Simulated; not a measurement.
## Electronic structure of MgHg2O3 in real space

```
CELL_PARAMETERS angstrom
5.54557 0.00000 0.00000
0.00000 9.08954 0.00000
0.00000 0.00000 3.74675
ATOMIC_POSITIONS crystal
Mg 0.00000 0.50000 0.00000
Mg 0.50000 0.00000 0.00000
Hg 0.25000 0.25000 0.50000
Hg 0.75000 0.75000 0.50000
Hg 0.25000 0.75000 0.50000
Hg 0.75000 0.25000 0.50000
O 0.00000 0.70201 0.00000
O 0.50000 0.20201 0.00000
O 0.00000 0.29799 0.00000
O 0.50000 0.79799 0.00000
O 0.00000 0.00000 0.50000
O 0.50000 0.50000 0.50000
```

Space group Cmmm; a cell that goes back to a database of computed crystals (as listed there, or changed since), not necessarily the ambient phase; started from the CeAl2Cu3-65 prototype, which need not be the ambient phase.

The calculation used DFT, r2SCAN+rVV10, plane waves, PAW.

In a PAW calculation such maps are meaningful between the atoms, not at the nuclei.

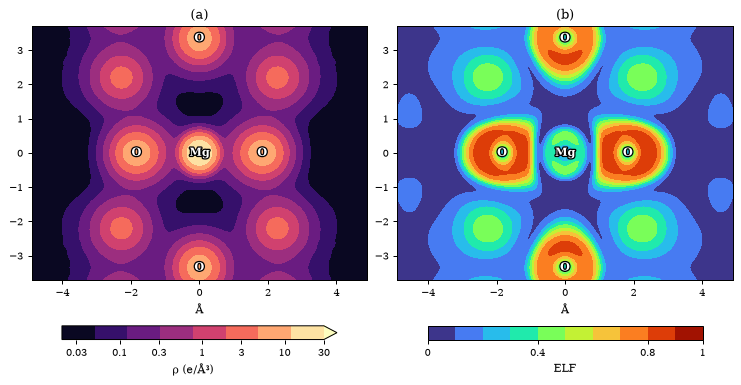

Figure 1. (a) valence pseudo-density; (b) ELF on the (101) plane of the conventional cell.

### What do the fields say about this system?

- The plane passes through Mg and O nuclei.
- Atoms just off the plane (Hg, 0.8 Å away) can leave unmarked features too.
- Mg–O (1.84 Å): ρ at the midpoint is about 0.64 e/Å³; the ELF peaks at about 0.85 in the valence shell of O, 0.6 Å from its nucleus, and is about 0.40 at the midpoint; an ionic contact with no shared pair.
- Between the atoms the lowest density in this plane is 0.02 e/Å³.

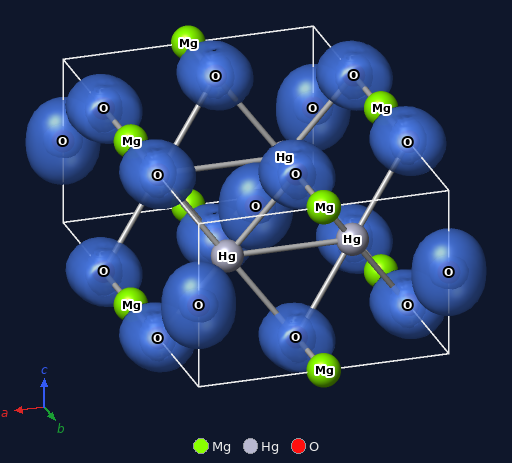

Figure 2. Isosurface of the ELF at 0.75 (blue), seen at an oblique angle. Only the valence region is drawn (cores and ρ < 0.01 e/Å³ removed). Sticks mark near contacts.

### Describe the localisation domains.

The surface consists of six regions wrapped around O (the valence shell of each), counted in one cell of 12 atoms. Any copies at cell faces, edges or corners count once. Profiles from the grid: Hg–O (2.37 Å): the ELF is about 0.15 at the midpoint; no localised pair shows between them.

Time and hardware: the r2SCAN+rVV10 single point behind this (6 atoms in its input) took 23 s of wall time on 2 threads of AMD EPYC 7R13 (Zen 3), with a peak memory of 0.86 GiB. The command was `dft run input.yaml --threads 2 --pin off --max-ram 29491MiB --backend cpu --events-out ev --progress --plain --runs-dir out`. The host was shared, and the program was a development build.
